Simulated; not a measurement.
# Geometry relaxation, with input and output: AlZrH3Cl4O (part 1 of 2)

The run: geometry relaxation of AlZrH3Cl4O. Method and program: RKS PBE/def2-SVP.

The input holds or restrains some coordinates. It belongs to a series of runs on one base structure; here: pulled along the bonds that form and break, towards end B. Figures and captions count atoms from 1; the log counts them from 0 in places.

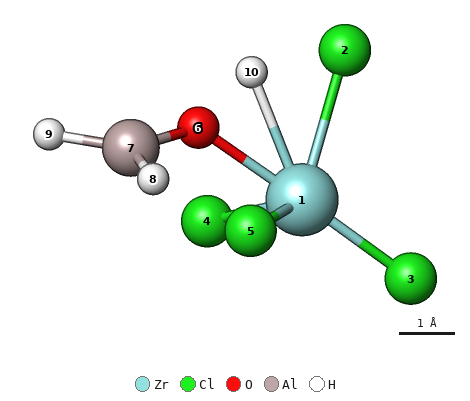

**Figure 1.** The input geometry (ball-and-stick view, seen at a tilt; atoms are numbered from 1 in the order of the input). Sticks mark near contacts. Bond lengths as drawn: Al–H 1.56 Å, Al–O 1.78 Å, Cl–Zr 2.52 to 2.87 Å, H–Zr 2.55 Å and O–Zr 2.37 Å.

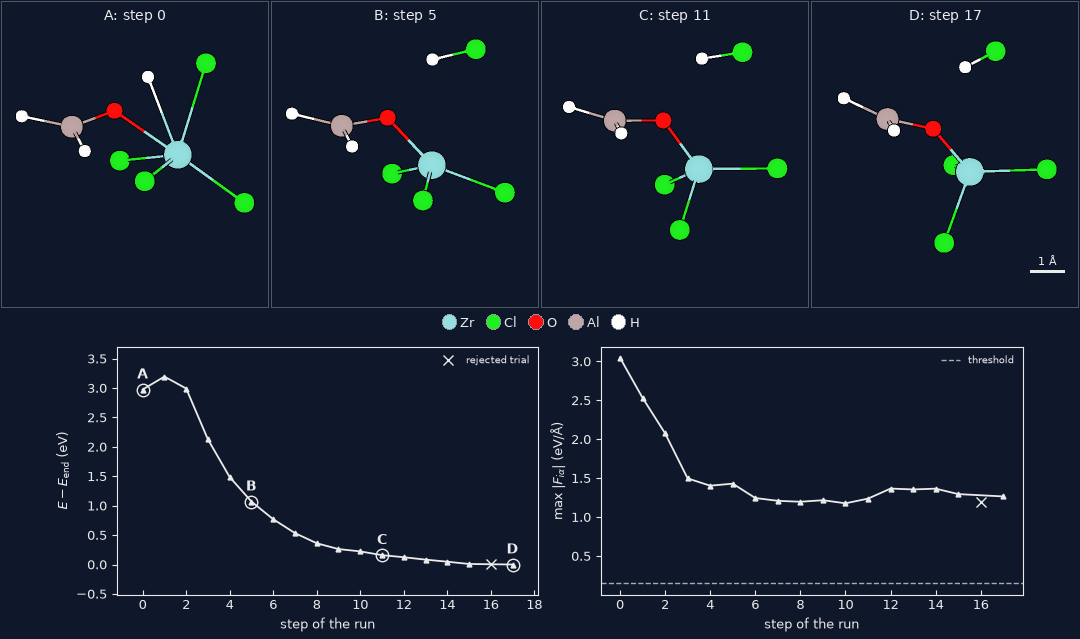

**Figure 2.** Frames of the restrained relaxation (ball-and-stick view, seen at a tilt) above the curves, on which the letters mark them (the first geometry is step 0 here and step 1 in the log).

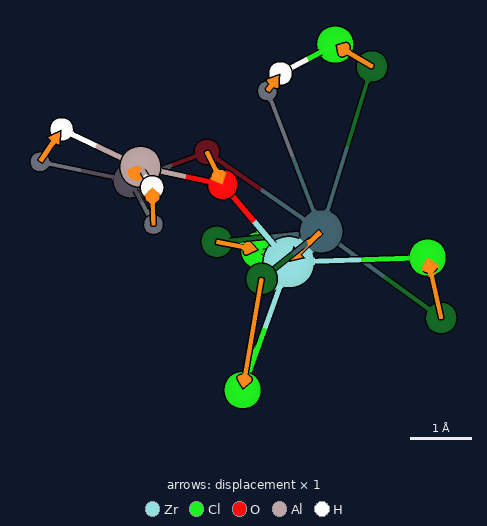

**Figure 3.** Start (faint) and end (solid) with the displacements as orange arrows, at true length (ball-and-stick view, seen at a tilt). The two geometries are laid on each other by the best rigid fit. After 17 geometry steps the energy has fallen by 2.975 eV. Largest force component: 3 eV/Å at the start, 1.3 eV/Å at the end. The line search rejected the trial step at point 16 (counted from 0) and went back. Cl5 moves most after the best rigid fit: 2.40 Å. Largest moves by element: Cl 2.40 Å, H 0.92 Å, O 0.82 Å, Zr 0.74 Å, Al 0.55 Å. Distances before and after: Zr1–Cl2 2.870 → 3.718 Å, Zr1–H10 2.546 → 3.148 Å, Cl2–H10 1.796 → 1.339 Å, Zr1–O6 2.370 → 2.017 Å. New bonds form: Cl2–H10 (1.80 → 1.34 Å). Bonds break: Zr1–Cl2 (2.87 → 3.72 Å). Among the angles that change: Cl3–Zr1–O6 178.9° → 113.5°, Cl4–Zr1–O6 70.0° → 111.4°, Cl5–Zr1–O6 70.0° → 104.2°. (Atoms are counted from 1 in the order of the input.)

The input and output of the run follow.

### The input
```yaml
crystal:
  periodic: [false, false, false]
  atoms:
    - { symbol: Zr, position_ang: [0.0, 0.0, 0.0] }
    - { symbol: Cl, position_ang: [0.0, 0.0, 2.87] }
    - { symbol: Cl, position_ang: [2.3764, 0.0, -0.8392] }
    - { symbol: Cl, position_ang: [-1.1869, 2.0563, -0.8392] }
    - { symbol: Cl, position_ang: [-1.1869, -2.0563, -0.8392] }
    - { symbol: O, position_ang: [-2.2491, 0.0, 0.7473] }
    - { symbol: Al, position_ang: [-3.5628, -0.9643, 0.0314] }
    - { symbol: H, position_ang: [-3.2937, -2.4314, -0.4258] }
    - { symbol: H, position_ang: [-4.9834, -0.3425, -0.1389] }
    - { symbol: H, position_ang: [-1.5726, 0.0, 2.002] }
basis:
  gaussian: { orbitals: def2-SVP }
hamiltonian:
  xc: pbe
relax:
  f_tol: 0.15
  max_steps: 25
  restrain:
    - { distance: [0, 5], at: 2.07, k: 30.0 }
    - { distance: [9, 1], at: 1.37, k: 30.0 }
    - { distance: [0, 1], at: 3.72, k: 30.0 }
    - { distance: [9, 5], at: 2.21, k: 30.0 }
```

Launch command:
```bash
dft run input.yaml --threads 4 --pin off --max-ram 5120MiB --backend cpu --events-out ev --progress --plain --runs-dir out
```

### Output
```
The last accepted step is kept in [file] (removed where the run ends without a failure and the disk answers)
Engine: dft, aarch64-unknown-linux-gnu
Functional definition: PBE
  parameter kappa = 0.804
  parameter beta = 0.06672455060314922
  exchange = pbe_x(kappa = kappa, mu = beta*pi^2/3)
  correlation = pbe_c(beta = beta)
1568 factors; their error is unknown
mean field evaluation 1: about -60015.5140 eV, gradient 6.7e1 eV
mean field evaluation 2: about -59590.5895 eV, gradient 3.0e2 eV
mean field evaluation 4: about -59998.9961 eV, gradient 9.8e1 eV
mean field evaluation 8: about -60025.1611 eV, gradient 1.1e-1 eV
mean field -60025.08718997 eV, -2205.8812677661 hartree, gradient 2.2e-5 eV, S^2 0.000000; 0 other end points of the search recorded, 0 dependent functions left out
the calculation of the forces begins
reference -60025.08727354 eV, -2205.8812708372 hartree; 52, 52 occupied and 98, 98 virtual orbitals, 1568 factors
relax step   1: F+E_penalty+E_count = -60025.08718997 eV  Δ(F+E_penalty+E_count) = +0.000e0 eV  max|allowed force component| = 3.047e0 eV/Å  E_restraint = 24.14542579 eV  max|allowed force component, restraints' pulls added| = 2.488e1 eV/Å  Δτ_max = 0.0000 Å  (55 SCF iters, accepted)
  distance Zr 0 - O 5 = 2.3700 Å
  distance H 9 - Cl 1 = 1.7962 Å
  distance Zr 0 - Cl 1 = 2.8700 Å
  distance H 9 - O 5 = 1.4255 Å
these checks for a lower state are left out or cut short: starts, cluster_reference, orbital_swaps, neighbouring_geometries, increment
1568 factors; their error is unknown
mean field evaluation 16: about -60024.9390 eV, gradient 5.4e-2 eV
mean field -60024.86686980 eV, -2205.8731711491 hartree, gradient 2.2e-5 eV, S^2 0.000000; 0 other end points of the search recorded, 0 dependent functions left out
[... from here on the field's lines of each further geometry are left out, up to the last ...]
relax step   2: F+E_penalty+E_count = -60024.86686980 eV  Δ(F+E_penalty+E_count) = +2.203e-1 eV  max|allowed force component| = 2.533e0 eV/Å  E_restraint = 9.88631146 eV  max|allowed force component, restraints' pulls added| = 1.756e1 eV/Å  Δτ_max = 0.1934 Å  (38 SCF iters, accepted)
relax step   3: F+E_penalty+E_count = -60025.07011517 eV  Δ(F+E_penalty+E_count) = -2.032e-1 eV  max|allowed force component| = 2.076e0 eV/Å  E_restraint = 2.51810007 eV  max|allowed force component, restraints' pulls added| = 7.986e0 eV/Å  Δτ_max = 0.1949 Å  (38 SCF iters, accepted)
relax step   4: F+E_penalty+E_count = -60025.93566977 eV  Δ(F+E_penalty+E_count) = -8.656e-1 eV  max|allowed force component| = 1.497e0 eV/Å  E_restraint = 0.12542303 eV  max|allowed force component, restraints' pulls added| = 2.165e0 eV/Å  Δτ_max = 0.1931 Å  (38 SCF iters, accepted)
relax step   5: F+E_penalty+E_count = -60026.57602683 eV  Δ(F+E_penalty+E_count) = -6.404e-1 eV  max|allowed force component| = 1.404e0 eV/Å  E_restraint = 0.04232757 eV  max|allowed force component, restraints' pulls added| = 7.919e-1 eV/Å  Δτ_max = 0.1949 Å  (36 SCF iters, accepted)
relax step   6: F+E_penalty+E_count = -60026.99263590 eV  Δ(F+E_penalty+E_count) = -4.166e-1 eV  max|allowed force component| = 1.430e0 eV/Å  E_restraint = 0.03442483 eV  max|allowed force component, restraints' pulls added| = 5.463e-1 eV/Å  Δτ_max = 0.1949 Å  (36 SCF iters, accepted)
relax step   7: F+E_penalty+E_count = -60027.29276668 eV  Δ(F+E_penalty+E_count) = -3.001e-1 eV  max|allowed force component| = 1.245e0 eV/Å  E_restraint = 0.03530888 eV  max|allowed force component, restraints' pulls added| = 4.191e-1 eV/Å  Δτ_max = 0.1942 Å  (36 SCF iters, accepted)
relax step   8: F+E_penalty+E_count = -60027.52851909 eV  Δ(F+E_penalty+E_count) = -2.358e-1 eV  max|allowed force component| = 1.209e0 eV/Å  E_restraint = 0.04106978 eV  max|allowed force component, restraints' pulls added| = 3.382e-1 eV/Å  Δτ_max = 0.1910 Å  (37 SCF iters, accepted)
relax step   9: F+E_penalty+E_count = -60027.70114933 eV  Δ(F+E_penalty+E_count) = -1.726e-1 eV  max|allowed force component| = 1.197e0 eV/Å  E_restraint = 0.04584402 eV  max|allowed force component, restraints' pulls added| = 2.268e-1 eV/Å  Δτ_max = 0.1945 Å  (36 SCF iters, accepted)
relax step  10: F+E_penalty+E_count = -60027.80039258 eV  Δ(F+E_penalty+E_count) = -9.924e-2 eV  max|allowed force component| = 1.217e0 eV/Å  E_restraint = 0.04962956 eV  max|allowed force component, restraints' pulls added| = 1.450e-1 eV/Å  Δτ_max = 0.1950 Å  (36 SCF iters, accepted)
relax step  11: F+E_penalty+E_count = -60027.83956205 eV  Δ(F+E_penalty+E_count) = -3.917e-2 eV  max|allowed force component| = 1.178e0 eV/Å  E_restraint = 0.04809682 eV  max|allowed force component, restraints' pulls added| = 4.452e-1 eV/Å  Δτ_max = 0.1946 Å  (32 SCF iters, accepted)
relax step  12: F+E_penalty+E_count = -60027.90361156 eV  Δ(F+E_penalty+E_count) = -6.405e-2 eV  max|allowed force component| = 1.238e0 eV/Å  E_restraint = 0.05384265 eV  max|allowed force component, restraints' pulls added| = 2.057e-1 eV/Å  Δτ_max = 0.1997 Å  (35 SCF iters, accepted)
relax step  13: F+E_penalty+E_count = -60027.93876261 eV  Δ(F+E_penalty+E_count) = -3.515e-2 eV  max|allowed force component| = 1.367e0 eV/Å  E_restraint = 0.04756419 eV  max|allowed force component, restraints' pulls added| = 5.440e-1 eV/Å  Δτ_max = 0.1915 Å  (35 SCF iters, accepted)
relax step  14: F+E_penalty+E_count = -60027.97978645 eV  Δ(F+E_penalty+E_count) = -4.102e-2 eV  max|allowed force component| = 1.356e0 eV/Å  E_restraint = 0.04571373 eV  max|allowed force component, restraints' pulls added| = 5.541e-1 eV/Å  Δτ_max = 0.1954 Å  (35 SCF iters, accepted)
relax step  15: F+E_penalty+E_count = -60028.01491885 eV  Δ(F+E_penalty+E_count) = -3.513e-2 eV  max|allowed force component| = 1.366e0 eV/Å  E_restraint = 0.04772104 eV  max|allowed force component, restraints' pulls added| = 4.316e-1 eV/Å  Δτ_max = 0.1951 Å  (35 SCF iters, accepted)
relax step  16: F+E_penalty+E_count = -60028.05361975 eV  Δ(F+E_penalty+E_count) = -3.870e-2 eV  max|allowed force component| = 1.296e0 eV/Å  E_restraint = 0.05427346 eV  max|allowed force component, restraints' pulls added| = 8.247e-2 eV/Å  Δτ_max = 0.2000 Å  (34 SCF iters, accepted)
relax step  17: F+E_penalty+E_count = -60028.04787954 eV  Δ(F+E_penalty+E_count) = +5.740e-3 eV  max|allowed force component| = 1.199e0 eV/Å  E_restraint = 0.05088670 eV  max|allowed force component, restraints' pulls added| = 3.138e-1 eV/Å  Δτ_max = 0.1966 Å  (35 SCF iters, rejected (line search))
the calculation of the forces begins
reference -60028.06275295 eV, -2205.9906176886 hartree; 52, 52 occupied and 98, 98 virtual orbitals, 1568 factors
relax step  18: F+E_penalty+E_count = -60028.06266659 eV  Δ(F+E_penalty+E_count) = -9.047e-3 eV  max|allowed force component| = 1.266e0 eV/Å  E_restraint = 0.05734866 eV  max|allowed force component, restraints' pulls added| = 9.333e-2 eV/Å  Δτ_max = 0.0957 Å  (30 SCF iters, accepted)
  distance Zr 0 - O 5 = 2.0170 Å
  distance H 9 - Cl 1 = 1.3388 Å
  distance Zr 0 - Cl 1 = 3.7182 Å
  distance H 9 - O 5 = 2.2035 Å
1568 factors; their error is unknown
mean field evaluation 160: about -60028.1368 eV, gradient 3.9e-2 eV
mean field -60028.06266659 eV, -2205.9906145148 hartree, gradient 2.0e-5 eV, S^2 0.000000; 1 other end points of the search recorded, 0 dependent functions left out
the calculation of the forces begins
reference -60028.06275295 eV, -2205.9906176886 hartree; 52, 52 occupied and 98, 98 virtual orbitals, 1568 factors
Total energy: -60028.06275295 eV, -2205.9906176886 hartree
Atom 0 at    -0.358290    -0.060647    -0.655818 Å, force    -1.265680    -0.469819     0.881343 eV/Å
Atom 1 at    -0.492228     1.038262     2.893772 Å, force    -0.630223    -0.535464    -0.459108 eV/Å
Atom 2 at     1.657375    -0.920798     0.193985 Å, force    -0.030522     0.006101    -0.008407 eV/Å
Atom 3 at    -0.331790     2.267940    -0.954064 Å, force     0.010827     0.002754    -0.003066 eV/Å
Atom 4 at    -0.654974    -0.998092    -2.787321 Å, force    -0.003434     0.009278     0.006465 eV/Å
Atom 5 at    -1.986303    -0.653138     0.377083 Å, force     1.240127     0.483672    -0.706050 eV/Å
Atom 6 at    -3.588155    -1.370983     0.387792 Å, force     0.055893     0.057291     0.003748 eV/Å
Atom 7 at    -3.675677    -2.958825     0.351290 Å, force     0.006139     0.000971    -0.003742 eV/Å
Atom 8 at    -4.815714    -0.357825     0.470437 Å, force     0.022386    -0.027565     0.007012 eV/Å
Atom 9 at    -1.413245     0.275908     2.291245 Å, force     0.594486     0.472781     0.281805 eV/Å
Dipole moment:    -0.510155    -0.260076     0.095319 e Å
```

### Trajectory as extended XYZ (Å, eV, eV/Å), 18 frames, from step=1 to step=18
```
10
Properties=species:S:1:pos:R:3:forces:R:3 step=1 energy=-60025.08719
Zr    0.0000    0.0000    0.0000   -2.4322   0.2878   0.1543
Cl    0.0000    0.0000    2.8700   -0.8067  -0.0065  -2.1965
Cl    2.3764    0.0000   -0.8392   -1.7983   0.0051   0.7067
Cl   -1.1869    2.0563   -0.8392    1.6240  -1.1930   0.0514
Cl   -1.1869   -2.0563   -0.8392    2.9267   1.0637  -0.5113
O    -2.2491    0.0000    0.7473    2.3929  -0.1788   3.0468
Al   -3.5628   -0.9643    0.0314    0.2649   0.2004   0.4747
H    -3.2937   -2.4314   -0.4258   -0.9701  -0.5754   0.2866
H    -4.9834   -0.3425   -0.1389   -0.3379   0.4647  -0.0001
H    -1.5726    0.0000    2.0020   -0.8633  -0.0681  -2.0126
10
Properties=species:S:1:pos:R:3:forces:R:3 step=2 energy=-60024.86687
Zr   -0.0904    0.0033   -0.1709   -2.2430   0.1928   0.9934
Cl   -0.0792   -0.0001    3.0079   -1.7074  -0.0023  -2.2915
Cl    2.3526    0.0001   -0.8314   -1.7218   0.0076   0.5525
Cl   -1.1702    2.0476   -0.8425    1.2806  -0.3395  -0.5408
Cl   -1.1544   -2.0487   -0.8492    2.5326   0.2144  -1.0808
O    -2.2155    0.0018    0.6372    1.8506  -0.3044   1.7638
Al   -3.5659   -0.9669    0.0326    0.2468   0.3839   0.3803
H    -3.3058   -2.4383   -0.4222   -0.8190  -0.5523   0.2733
H    -4.9869   -0.3368   -0.1388   -0.3350   0.3962   0.0518
H    -1.4431   -0.0001    2.1457    0.9156   0.0035  -0.1021
```

Time and hardware: the PBE/def2-SVP relaxation behind this (10 atoms in its input) took 59 s of wall time on 4 threads of Arm Neoverse V2, with a peak memory of 0.25 GiB. The host was shared, so the time is rough. The program was a development build.
